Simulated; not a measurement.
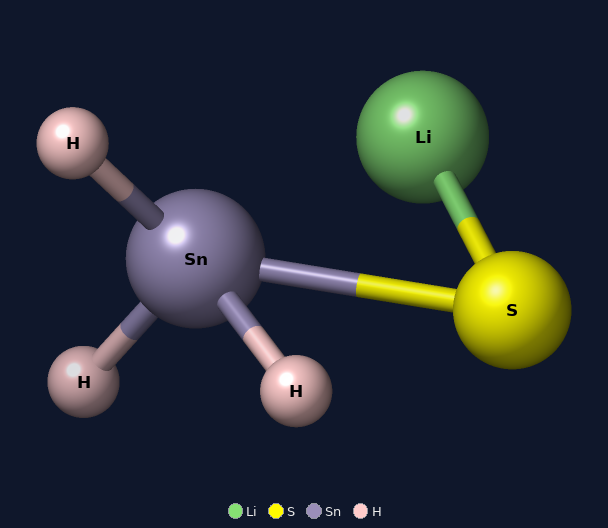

The picture shows the input geometry.

The calculation was set up as follows.

```yaml
crystal:
  periodic: [false, false, false]
  atoms:
    - {symbol: Li, position_ang: [0.491888, -1.949295, -0.184114]}
    - {symbol: S, position_ang: [-0.254939, -1.212260, 1.739043]}
    - {symbol: Sn, position_ang: [0.073350, 0.326666, -0.484140]}
    - {symbol: H, position_ang: [-1.212582, 0.775080, -1.517595]}
    - {symbol: H, position_ang: [1.412445, 1.361864, -0.725030]}
    - {symbol: H, position_ang: [-0.510163, 0.697945, 1.171847]}
basis:
  gaussian: {orbitals: def2-SVP}
hamiltonian: {xc: pbe, dispersion: d4}
relax: {f_tol: 0.03, max_steps: 250}
```

Command:

```sh
dft run in.yaml --threads 2 --pin off --events-out ev --progress --plain --max-ram 4352MiB
```

Output (its end):

```
806 factors; their error is unknown
mean field -16912.22954532 eV, -621.5129722698 hartree, gradient 1.4e-5 eV, S^2 0.000000; 1 other end points of the search recorded, 0 dependent functions left out
the calculation of the forces begins
reference -16912.22962563 eV, -621.5129752208 hartree; 22, 22 occupied and 46, 46 virtual orbitals, 806 factors
Total energy: -16912.35885070 eV, -621.5177241547 hartree
Atom 0 at     1.374975    -1.628240    -0.035229 Å, force    -0.000628    -0.000994     0.000280 eV/Å
Atom 1 at    -0.595778    -1.719587     0.966872 Å, force    -0.002692    -0.018804     0.008302 eV/Å
Atom 2 at    -0.396845     0.447015     0.018971 Å, force    -0.001897     0.019314    -0.005241 eV/Å
Atom 3 at    -1.414712     0.859168    -1.323499 Å, force     0.002916    -0.001589     0.000802 eV/Å
Atom 4 at     1.263437     0.237915    -0.713822 Å, force     0.001147     0.003828    -0.002263 eV/Å
Atom 5 at    -0.231078     1.803729     1.086719 Å, force     0.001154    -0.001755    -0.001881 eV/Å
Dipole moment:     0.883813    -0.017180    -0.426758 e Å
```

Timing: the run behind this (6 atoms in its input) needed 27 s of wall time on 2 threads of AMD EPYC 9R14. The host was shared, so the time is rough. The program was a development build.
